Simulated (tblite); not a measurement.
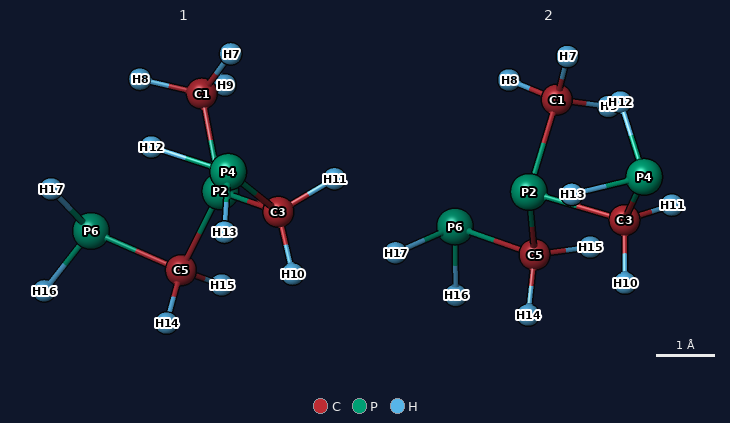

Two geometries of C₃H₁₁P₃, drawn at one scale. One is the start of a relaxation, the other its converged end. Style: ball-and-stick. Shown from a free direction.

Method: GFN2-xTB geometry optimisation, gas phase (tblite). 

**Which geometry has the lower energy?**

Structure 2 is the relaxed one. The energy falls by 91.5 kcal/mol in 140 geometry steps. H12 moves most after the best rigid fit: 1.96 Å. Largest moves by element: H 1.96 Å, P 1.16 Å, C 0.40 Å. Some distances before and after: P2–C3 1.780 → 1.866 Å, P4–H13 1.460 → 1.393 Å, P6–H17 1.455 → 1.393 Å, P2–C5 1.811 → 1.862 Å. Among the angles between lasting bonds that change: C3–P2–C5 119.8° → 96.5°, C1–P2–C3 120.9° → 99.1°, C1–P2–C5 119.3° → 98.1°. Cost: 1.1 s on 1 thread of Arm Neoverse V1 (shared host).
